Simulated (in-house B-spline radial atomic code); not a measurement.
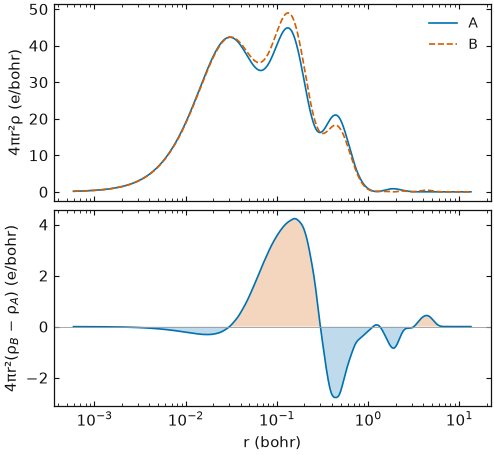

Se¹⁶⁺ (Z = 34, 18 electrons) was computed in two configurations: [He] 2s2 2p5 3s2 3p6 5d1 (open shells shared over both j by 2j + 1); [Ne] 3s1 3p6 7d1 (open shells shared over both j by 2j + 1). The calculation used an in-house B-spline radial code at this level: Dirac-Hartree-Fock, average of configuration, Fermi nucleus, basis-set limit.

The plot shows both radial densities and the radial density of run B less that of run A; on the logarithmic r axis, areas aren't charges.

Question: Assign A and B and describe the change of the density.

Answer: A is [He] 2s2 2p5 3s2 3p6 5d1 (open shells shared over both j by 2j + 1); B is [Ne] 3s1 3p6 7d1 (open shells shared over both j by 2j + 1). B holds 1.5 electrons more than A where the difference is positive (most at r = 0.16 bohr) and 1.5 electrons fewer where it is negative (most at r = 0.44 bohr), with no net change. The energy of B less that of A is −1235 eV.

Cost: of two timed runs behind this, the shorter took 0.41 s of wall time and the longer 0.53 s, on one thread (processor not recorded).
